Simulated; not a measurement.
CH5ClO2Si

```xyz
10

Si   -0.4865    1.5026    0.1978
O     0.5779   -0.0517    0.3530
C     0.2997   -1.3910   -0.0997
O     0.6260    2.4471   -0.2470
H     1.3848    0.3315   -0.0382
H    -1.1402    1.4905    1.5214
Cl   -1.9309    0.8089   -1.1039
H     0.1849   -1.4084   -1.1825
H    -0.6297   -1.6925    0.3753
H     1.1140   -2.0371    0.2242
```

The product side of a reaction path; geometry: PBE0-D4/def2-TZVP.

Theory: RKS PBE0-D4/def2-TZVPP.

Predict the electron density and electron localisation function between the atoms.

C–O (1.44 Å): ρ at the midpoint is about 1.9 e/Å³, with its minimum of 1.6 e/Å³ about 0.5 Å from C; the ELF peaks at about 0.90 between the atoms (a shared but strongly polarised pair).
Si–Cl (2.06 Å): ρ at the midpoint is about 0.89 e/Å³; the ELF peaks at about 0.85 between the atoms, as expected for a polar covalent bond.
C–H (1.09 Å): ρ at the midpoint is about 2.1 e/Å³; the ELF climbs to about 1 towards the hydrogen, as it does in any bond to H; a covalent bond by its length.

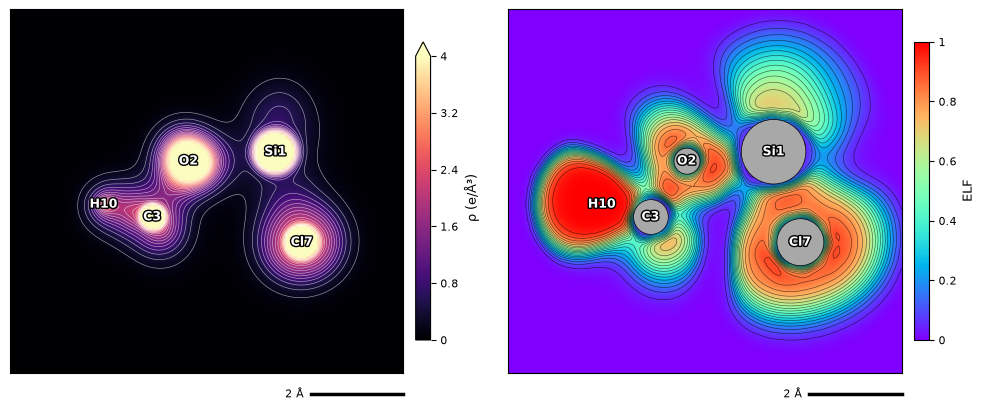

Computed electron density and electron localisation function on the plane of atoms O2, C3 and H10, in this order. Grey discs cover the atomic cores in the ELF map. 

Cost: the PBE0-D4/def2-TZVPP run behind this (10 atoms in its input) took 8.5 s of wall time on 4 threads of AMD EPYC. Launch command: `dft run in.yaml --threads 4 --pin off --events-out ev --progress --plain --max-ram 9574MiB`. The host was shared with other jobs. The program was a development build.
